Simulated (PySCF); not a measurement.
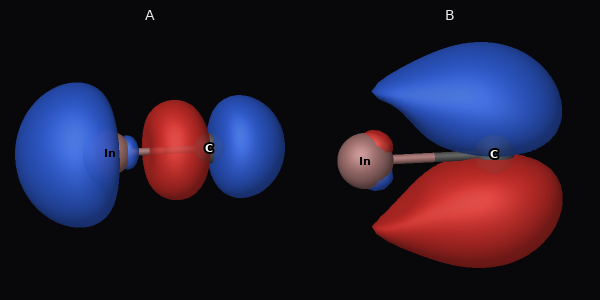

InC (quartet). Two frontier α-spin orbitals, each drawn at the value that holds 80 % of its norm (red and blue are the two phases), in no order; of a degenerate pair one member is drawn.

Core potentials replace the inner electrons of In.

All numbers below come from PySCF, PBE0/aug-cc-pVDZ(-PP), non-relativistic Hamiltonian with scalar-relativistic core potentials where named, at a bond length of 2.231 Å.

> Label each orbital by symmetry, say whether it is occupied, and order them by energy.

Orbital B: π, occupied in this spin, −6.45 eV; mainly on C (90 %).
Orbital A: σ, occupied in this spin, −6.14 eV; shared between the atoms (In 50 %, C 50 %).
